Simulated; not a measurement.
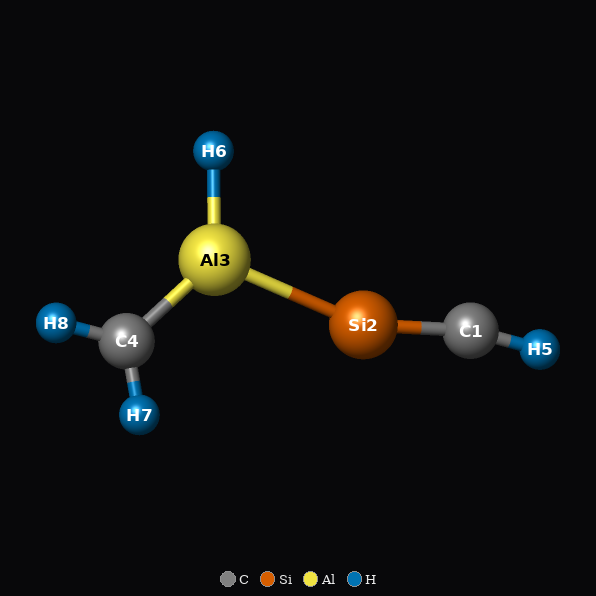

Atoms carry their numbers in the input. State: charge −1, singlet. The geometry was computed by an optimisation with PBE-D4/def2-SVPD. No frequency run is at hand to confirm it as a minimum.

List the bonds and their lengths.

| bond | length (Å) |
| --- | --- |
| C1–Si2 | 1.645 |
| C1–H5 | 1.093 |
| Si2–Al3 | 2.452 |
| Al3–C4 | 1.845 |
| Al3–H6 | 1.615 |
| C4–H7 | 1.106 |
| C4–H8 | 1.107 |

The run behind this (8 atoms in its input) needed 23 s of wall time on 2 threads of Arm Neoverse V1. The host was shared with other jobs. The program was a development build.
